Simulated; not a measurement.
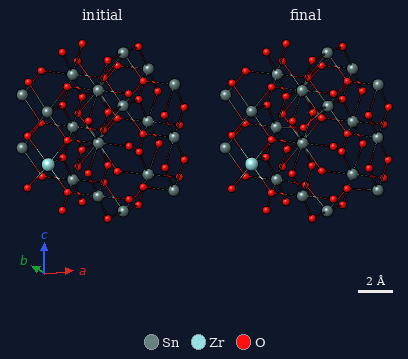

The structure of a defect cell of composition Sn₂₂ZrO₄₈ before (left) and after (right) a relaxation, at one scale.

The picture is a ball-and-stick view of the atoms within 5.8 Å of the atom that moves most (axes of the cell of the calculation (origin shifted)), seen slightly off an axis.

Level of theory: DFT, PBEsol, PAW, plane waves. (plane-wave cutoff 420 eV; k-point mesh 1 × 1 × 1; mesh shifted by (0.25, 0.25, 0.25); collinear spin; atoms relaxed in a fixed cell; force threshold 0.03 eV/Å; at most 80 steps)

Summarise the run.

The atom that moves furthest is an O atom (0.35 Å along [−3 −1 2]). Largest moves by element: O 0.35 Å, Sn 0.10 Å, Zr 0.05 Å. The lattice vectors keep their values. Some distances before and after: O–Sn 2.105 → 2.035 Å, O–Sn 2.091 → 2.022 Å, O–Sn 2.002 → 2.069 Å, O–Zr 2.021 → 2.084 Å. Among the angles between lasting bonds that change: O–Sn–O 89.1° → 77.2°, O–Sn–O 179.5° → 168.4°, O–Sn–O 177.5° → 167.1°. Over 7 geometry steps the energy falls by 1.071 eV per cell of the calculation. Largest force component: 1.7 eV/Å at the start, 0.029 eV/Å at the end. The program noted that the starting moments weren't kept.

The run behind this (71 atoms in its input, 3 SCF iterations) took 16 s of wall time on one NVIDIA GB200 GPU, with 8 threads of Arm Neoverse V2. The command was `dft run in.yaml --threads 8 --pin off --max-ram 118750MiB --runs-dir r --events-out ev --progress --plain --backend cuda --devices 0, --max-vram 170GiB`. The host was shared with other jobs. The program was a development build.
